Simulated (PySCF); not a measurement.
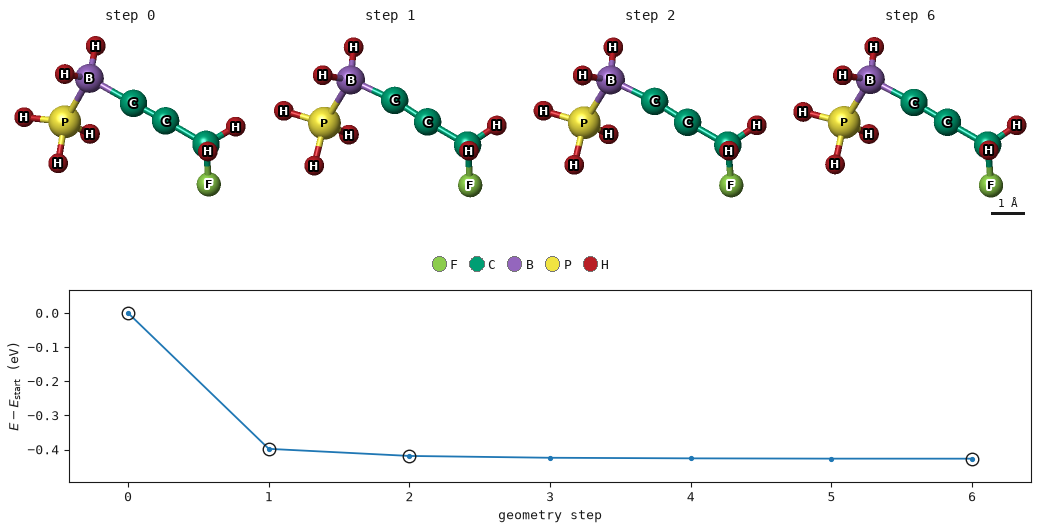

Frames of a relaxation of C₃H₇BFP, marked on the history of the run. A ball-and-stick model, seen at a tilt.

The start comes from GFN2-xTB. Its atoms were then displaced at random by about 0.01 Å.

Theory: PBE0-D3(BJ)/def2-SVP geometry optimisation, gas phase in PySCF. 

Question: Describe the path.

Answer: The energy falls by 0.427 eV in 6 geometry steps. An H atom moves most after the best rigid fit: 0.17 Å. Largest moves by element: H 0.17 Å, F 0.08 Å, C 0.07 Å, B 0.05 Å, P 0.04 Å. Near-neighbour distances that change, for instance: C–C 1.151 → 1.219 Å, B–H 1.159 → 1.222 Å, B–C 1.595 → 1.559 Å, H–P 1.379 → 1.415 Å. Bond angles that change, for instance: B–P–H 124.5° → 118.0°, P–B–H 107.2° → 103.5°, C–B–P 99.0° → 102.6°. Cost: 40 s on 1 thread of Arm Neoverse V1 (shared host). From step 0 to 1: an H atom moves most (0.21 Å), energy −0.398 eV. From step 1 to 2: the F atom moves most (0.04 Å), energy −0.021 eV. From step 2 to 6: C and H atoms move most (0.04 Å), energy −0.008 eV.
